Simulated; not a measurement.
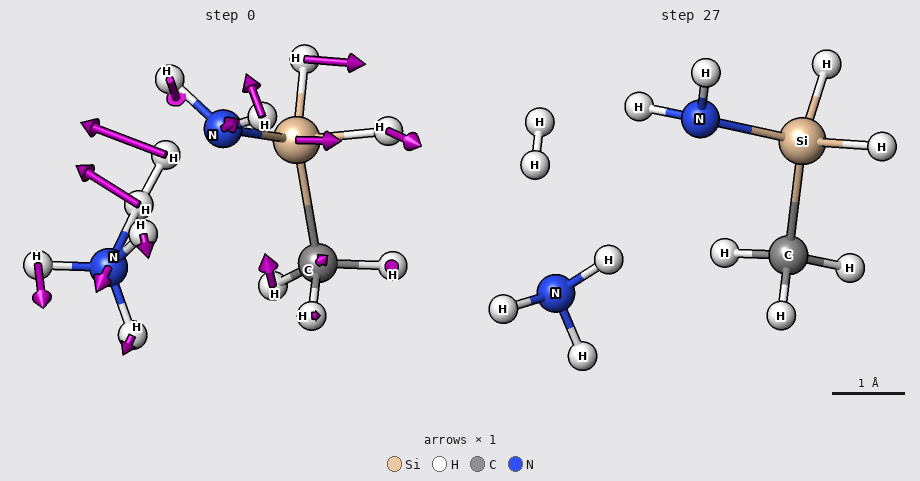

The structure of CH$_{12}$N$_{2}$Si (started from a transition state, displaced along its imaginary mode) before (left) and after (right) a relaxation, at one scale. The purple arrows give the displacements, at their true length.

A ball-and-stick model, seen at a tilt.

Theory: RKS PBE0-D4/def2-TZVP.

The input:
```yaml
crystal:
  periodic: [false, false, false]
  atoms:
    - {symbol: Si, position_ang: [-0.320984, 0.396601, -1.205480]}
    - {symbol: H, position_ang: [-0.044702, -1.458295, -0.439041]}
    - {symbol: H, position_ang: [-0.600161, 1.793552, -1.644121]}
    - {symbol: H, position_ang: [-0.527188, -0.362769, -2.481830]}
    - {symbol: C, position_ang: [1.494068, 0.642915, -0.702143]}
    - {symbol: H, position_ang: [-0.576801, -0.248419, 1.508718]}
    - {symbol: N, position_ang: [-1.563970, 0.373055, 0.052171]}
    - {symbol: H, position_ang: [0.150508, -1.352713, 0.417449]}
    - {symbol: N, position_ang: [0.071819, -0.878750, 1.739522]}
    - {symbol: H, position_ang: [1.517743, 1.226598, 0.229604]}
    - {symbol: H, position_ang: [1.954823, 1.286773, -1.462761]}
    - {symbol: H, position_ang: [2.118557, -0.247148, -0.578651]}
    - {symbol: H, position_ang: [-2.088729, 1.231075, 0.059455]}
    - {symbol: H, position_ang: [-2.215006, -0.414371, 0.038008]}
    - {symbol: H, position_ang: [0.924171, -0.441574, 2.066675]}
    - {symbol: H, position_ang: [-0.293946, -1.546430, 2.402726]}
basis:
  gaussian: {orbitals: def2-TZVP}
hamiltonian: {xc: pbe0, dispersion: d4}
relax: {f_tol: 0.005, max_steps: 200}
```

Run as
```bash
dft run in.yaml --threads 8 --pin off --events-out ev --progress --plain --max-ram 19148MiB
```

**Summarise the run.**

H2 moves most after the best rigid fit: 1.44 Å. Largest moves by element: H 1.44 Å, Si 0.71 Å, N 0.46 Å, C 0.21 Å. Among the contacts that change: Si1–H2 2.026 → 4.092 Å, H8–N9 1.407 → 2.569 Å, H2–H8 0.885 → 0.752 Å, H6–N9 0.933 → 1.016 Å. Among the angles between lasting bonds that change: H3–Si1–C5 97.8° → 111.5°, H3–Si1–N7 95.2° → 105.9°, C5–Si1–N7 119.0° → 109.7°. After 26 accepted moves (27 points after the start) the energy has fallen by 1.533 eV. Largest force component: 3.8 eV/Å at the start, 0.0017 eV/Å at the end. The line search rejected the trial step at point 26 of the run, counted from 0.

Cost: the PBE0-D4/def2-TZVP run behind this (16 atoms in its input) took 47 s of wall time on 8 threads of Arm Neoverse V1. The host was shared, so the time is rough. The program was a development build.
